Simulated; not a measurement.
System: At, space group Cmce, 4 atoms in the cell, solid type.

```cif
data_structure
_symmetry_space_group_name_H-M 'Cmce'
_symmetry_Int_Tables_number 64
_cell_length_a 7.8260
_cell_length_b 4.4626
_cell_length_c 10.0806
_cell_angle_alpha 90.000
_cell_angle_beta 90.000
_cell_angle_gamma 90.000
_cell_volume 352.06
loop_
_atom_site_label
_atom_site_type_symbol
_atom_site_symmetry_multiplicity
_atom_site_Wyckoff_symbol
_atom_site_fract_x
_atom_site_fract_y
_atom_site_fract_z
_atom_site_occupancy
At1 At 8 f 0.50000 0.19111 0.62493 1
```

Computed with an electronic-structure code: DFT PBEsol, scalar-relativistic, plane waves, PAW, no spin polarisation, 10×10×4 k mesh, 600 eV cutoff, Gaussian smearing of 0.05 eV.

What does the calculation give for the electronic structure? The path is Γ–Y–F0|Δ0–Γ–Z–B0|G0–T–Y|Γ–S–R–Z–T.

A semiconductor. The gap along this path is 0.38 eV and indirect, from the valence-band top at Γ to the conduction-band bottom between Y and F0; the smallest direct gap is 0.62 eV, between Δ0 and Γ. The top valence level at Γ is a single band, not degenerate (spin aside). The top valence band spans 1.4 eV and the lowest conduction band 1.7 eV. The direct gaps are 0.94 eV at Z, 3.19 eV at S and 1.45 eV at T.

Spin-orbit coupling is left out, which matters for At.

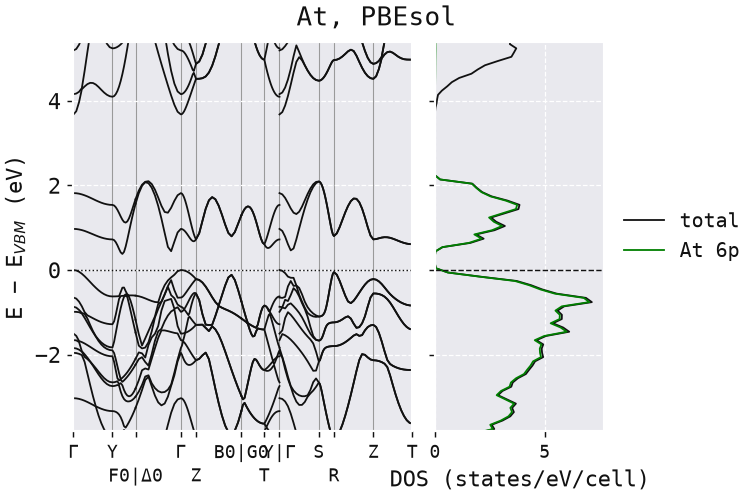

Band structure and density of states. Energies are counted from the top of the valence band. The partial curves are projected on Löwdin-orthogonalised atomic shells; they sum to less than the total at higher energies, where shells without a projector contribute.

The PBEsol single point behind this (4 atoms in its input) took 50 s of wall time on 4 threads (processor not recorded). The program was a development build.
